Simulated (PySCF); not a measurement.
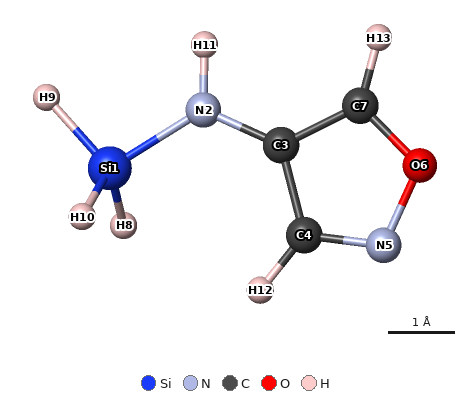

**Figure 1.** The input geometry (ball-and-stick view, seen at a tilt; atoms are numbered from 1 in the order of the input).

Geometry relaxation of C3H6N2OSi

- system: C3H6N2OSi
- method: PBE0-D3(BJ)/def2-SVP geometry optimisation, gas phase (PySCF 2.14.0)

It belongs to a series of runs on one base structure; here: H on C replaced by NHSiH3.

### Input
```
{"job": {"xc": "PBE0", "basis": "def2-SVP", "d3": "d3bj", "grid": 1, "shake": 0.01, "kind": "geom"}, "charge": 0, "multiplicity": 1}
Si    -2.036120    -0.248210     0.529710
N     -0.766300     0.595100    -0.279110
C      0.539380     0.229820    -0.270910
C      1.178080    -0.876330     0.400210
N      2.428060    -0.927780     0.187360
O      2.748780     0.127400    -0.589980
C      1.648070     0.820430    -0.870510
H     -2.141040    -1.589250     0.016620
H     -3.219380     0.592310     0.189870
H     -1.813670    -0.244940     1.979900
H     -0.944030     1.423970    -0.815630
H      0.667160    -1.617530     1.013890
H      1.716840     1.698120    -1.501750
```

The first line tells a small driver script what to run in PySCF; the rest is the geometry in Å.

Run as:
```bash
OMP_NUM_THREADS=1 python <driver script> task.json out
```

### The program's output
```
step   0  E = -591.32413203  max force = 0.057497
step   1  E = -591.33007380  max force = 0.013844
step   2  E = -591.33032000  max force = 0.005266
step   3  E = -591.33050033  max force = 0.002229
step   4  E = -591.33052367  max force = 0.002152
step   5  E = -591.33056228  max force = 0.000608
step   6  E = -591.33056536  max force = 0.000420
optimisation converged
```

### Trajectory as extended XYZ (Å, eV, eV/Å), 7 frames, from step=0 to step=6
```
13
Properties=species:S:1:pos:R:3:forces:R:3 step=0 energy=-16090.74922
Si   -2.0361   -0.2482    0.5297   -0.4666   1.1973  -0.0879
N    -0.7663    0.5951   -0.2791   -0.1206   0.1281  -0.0925
C     0.5394    0.2298   -0.2709    2.5980   0.0229  -0.2530
C     1.1781   -0.8763    0.4002   -2.9566   0.3721   0.0920
N     2.4281   -0.9278    0.1874    2.4520  -0.2702  -0.0739
O     2.7488    0.1274   -0.5900    0.2740  -0.1633  -0.0720
C     1.6481    0.8204   -0.8705   -1.6385  -0.1048   0.2837
H    -2.1410   -1.5893    0.0166   -0.1676  -1.0664  -0.2348
H    -3.2194    0.5923    0.1899   -0.1716  -0.1733   0.0753
H    -1.8137   -0.2449    1.9799    0.0325  -0.1703   0.5272
H    -0.9440    1.4240   -0.8156   -0.3028   0.3132  -0.1459
H     0.6672   -1.6175    1.0139    0.1917  -0.1918   0.0853
H     1.7168    1.6981   -1.5017    0.2760   0.1064  -0.1034
13
Properties=species:S:1:pos:R:3:forces:R:3 step=1 energy=-16090.91090
Si   -1.8501   -0.0456    1.1782    0.0086  -0.2916   0.0122
N    -0.5615    0.7940    0.3528    0.0193   0.1590  -0.0169
C     0.7715    0.4201    0.3053   -0.5166  -0.1833  -0.1484
C     1.3724   -0.6806    0.9831    0.7119   0.0472   0.0108
N     2.6571   -0.7687    0.7062   -0.4536  -0.0563   0.0164
O     2.9252    0.2250   -0.1622    0.0022   0.0427  -0.0025
C     1.8108    0.9312   -0.4203    0.2686   0.0821   0.1296
H    -1.9787   -1.4612    0.6924    0.0320   0.1035   0.0290
H    -3.1083    0.6926    0.8819    0.0444   0.0915  -0.0145
H    -1.6154   -0.1117    2.6534   -0.0030   0.0378   0.0003
H    -0.7963    1.6223   -0.1809    0.0456  -0.0375   0.0119
H     0.9360   -1.3971    1.6778   -0.0871   0.0066   0.0119
H     1.9270    1.7765   -1.0930   -0.0723  -0.0017  -0.0396
13
Properties=species:S:1:pos:R:3:forces:R:3 step=2 energy=-16090.91760
Si   -1.8517   -0.0524    1.1791   -0.0581  -0.0669   0.0097
N    -0.5697    0.7869    0.3445    0.0560  -0.0716   0.1032
C     0.7578    0.4019    0.3026    0.1542   0.1230  -0.1180
C     1.3919   -0.6796    0.9858    0.0217  -0.2708   0.0234
N     2.6637   -0.7792    0.6824   -0.2006   0.1410   0.1657
O     2.9246    0.2324   -0.1676   -0.0840   0.0529  -0.1046
C     1.8034    0.9350   -0.4034    0.1279   0.0764  -0.0442
H    -1.9880   -1.4632    0.6991    0.0193   0.0204   0.0065
H    -3.0927    0.7132    0.8762    0.0039   0.0233   0.0108
H    -1.6142   -0.1026    2.6543    0.0006   0.0115  -0.0010
H    -0.7977    1.6145   -0.1911    0.0340  -0.0150  -0.0003
H     0.9595   -1.3965    1.6844   -0.0416  -0.0170  -0.0168
H     1.9027    1.7866   -1.0717   -0.0332  -0.0073  -0.0345
13
Properties=species:S:1:pos:R:3:forces:R:3 step=3 energy=-16090.92251
Si   -1.8441   -0.0628    1.1863   -0.0328   0.0718  -0.0035
N    -0.5679    0.7772    0.3421    0.0081  -0.0010  -0.0030
C     0.7600    0.4022    0.2875    0.0052   0.0789   0.0004
C     1.3795   -0.6841    0.9792    0.0004   0.0649  -0.1110
N     2.6539   -0.7633    0.6989    0.1124  -0.0428   0.0176
O     2.9230    0.2430   -0.1577    0.0489  -0.0098   0.0274
C     1.8078    0.9468   -0.4096   -0.1146  -0.1073   0.0911
H    -1.9845   -1.4705    0.7085    0.0022  -0.0304  -0.0045
H    -3.0771    0.7184    0.8878   -0.0114  -0.0163   0.0184
H    -1.5976   -0.1053    2.6601    0.0001  -0.0075   0.0023
H    -0.7986    1.6049   -0.1908   -0.0315   0.0130  -0.0101
H     0.9318   -1.4040    1.6664    0.0151   0.0103  -0.0220
H     1.9036    1.7942   -1.0842   -0.0019  -0.0238  -0.0032
13
Properties=species:S:1:pos:R:3:forces:R:3 step=4 energy=-16090.92315
Si   -1.8527   -0.0580    1.1900    0.0163   0.0118   0.0091
N    -0.5688    0.7716    0.3455    0.0163  -0.0028  -0.0214
C     0.7606    0.3990    0.2890    0.0367  -0.0529  -0.0442
C     1.3913   -0.6892    0.9669   -0.0316   0.0010   0.1107
N     2.6706   -0.7527    0.7029   -0.0288  -0.0474  -0.0640
O     2.9305    0.2565   -0.1528   -0.0029   0.0363  -0.0046
C     1.8053    0.9437   -0.4088    0.0077   0.0605   0.0138
H    -1.9966   -1.4682    0.7170   -0.0036  -0.0097  -0.0011
H    -3.0851    0.7240    0.8912    0.0031  -0.0048   0.0042
H    -1.6077   -0.0985    2.6641   -0.0008  -0.0032   0.0018
H    -0.7994    1.5988   -0.1889   -0.0170   0.0062  -0.0072
H     0.9478   -1.4188    1.6457    0.0012   0.0024   0.0070
H     1.8941    1.7885   -1.0872    0.0035   0.0025  -0.0042
13
Properties=species:S:1:pos:R:3:forces:R:3 step=5 energy=-16090.92420
Si   -1.8463   -0.0595    1.1917    0.0031  -0.0011   0.0044
N    -0.5701    0.7759    0.3412    0.0017   0.0018  -0.0075
C     0.7595    0.4032    0.2866   -0.0188  -0.0112   0.0049
C     1.3841   -0.6864    0.9682    0.0136  -0.0176  -0.0078
N     2.6611   -0.7616    0.6941   -0.0112   0.0145   0.0224
O     2.9275    0.2526   -0.1541   -0.0061  -0.0122  -0.0288
C     1.8064    0.9478   -0.4072    0.0159   0.0313   0.0119
H    -1.9835   -1.4722    0.7216    0.0003   0.0029   0.0012
H    -3.0859    0.7124    0.8976    0.0019   0.0012   0.0015
H    -1.5957   -0.0973    2.6650    0.0013  -0.0007   0.0013
H    -0.8054    1.6014   -0.1945    0.0009  -0.0060   0.0002
H     0.9378   -1.4135    1.6475   -0.0019  -0.0041  -0.0005
H     1.9000    1.7939   -1.0832   -0.0008   0.0013  -0.0033
13
Properties=species:S:1:pos:R:3:forces:R:3 step=6 energy=-16090.92428
Si   -1.8449   -0.0605    1.1951    0.0006   0.0067   0.0062
N    -0.5713    0.7739    0.3401   -0.0023  -0.0059   0.0021
C     0.7585    0.4024    0.2853    0.0053   0.0116   0.0090
C     1.3850   -0.6876    0.9649   -0.0080  -0.0008  -0.0149
N     2.6618   -0.7600    0.6901    0.0024  -0.0077  -0.0117
O     2.9257    0.2539   -0.1596    0.0054   0.0151   0.0216
C     1.8050    0.9520   -0.4058   -0.0060  -0.0109  -0.0108
H    -1.9823   -1.4743    0.7288   -0.0002   0.0000   0.0001
H    -3.0850    0.7107    0.9015   -0.0009  -0.0009   0.0017
H    -1.5916   -0.0943    2.6681    0.0018  -0.0019   0.0009
H    -0.8080    1.5981   -0.1967    0.0008  -0.0041  -0.0017
H     0.9398   -1.4171    1.6427    0.0023   0.0004   0.0001
H     1.8970    1.7997   -1.0800   -0.0012  -0.0015  -0.0025
```

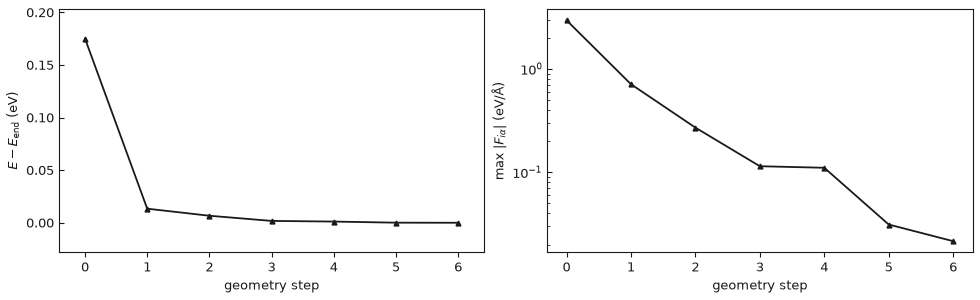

**Figure 2.** Progress of the relaxation, step by step (steps are counted from 0).

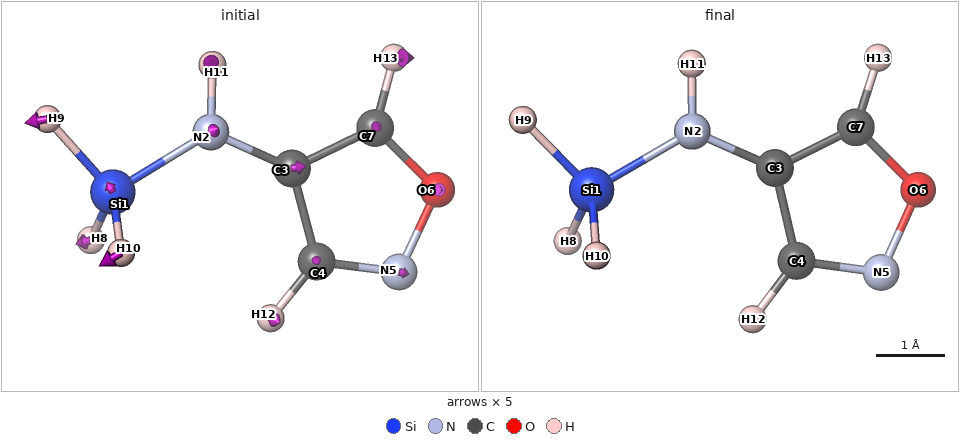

**Figure 3.** Before (left) and after (right) the relaxation, at one scale (ball-and-stick view, seen at a tilt). The pink arrows give the displacements, magnified 5 times. The energy falls by 0.175 eV in 6 geometry steps. Largest force component: 3 eV/Å at the start, 0.022 eV/Å at the end. The largest move after the best rigid fit is that of H10, 0.080 Å. Largest moves by element: H 0.080 Å, C 0.047 Å, N 0.043 Å, O 0.042 Å, Si 0.038 Å. Among the contacts that change: Si1–H8 1.440 → 1.495 Å, C4–N5 1.269 → 1.308 Å, Si1–H10 1.467 → 1.495 Å, N2–C3 1.356 → 1.382 Å. Among the angles that change: H8–Si1–H10 111.4° → 107.5°, C3–C4–H12 125.2° → 128.8°, N2–Si1–H9 101.6° → 105.3°. (Atoms are counted from 1 in the order of the input.)

### Summary

- outcome: converged
- total energy: −591.330565 hartree
- dipole moment: 3.87 D
- point group: C1
- hardware: 1 CPU thread, shared host
- wall time: 2.1 min
- peak memory: 0.52 GiB

Hardware: one thread of Intel Xeon at 2.5 GHz. The machine was shared with other jobs.
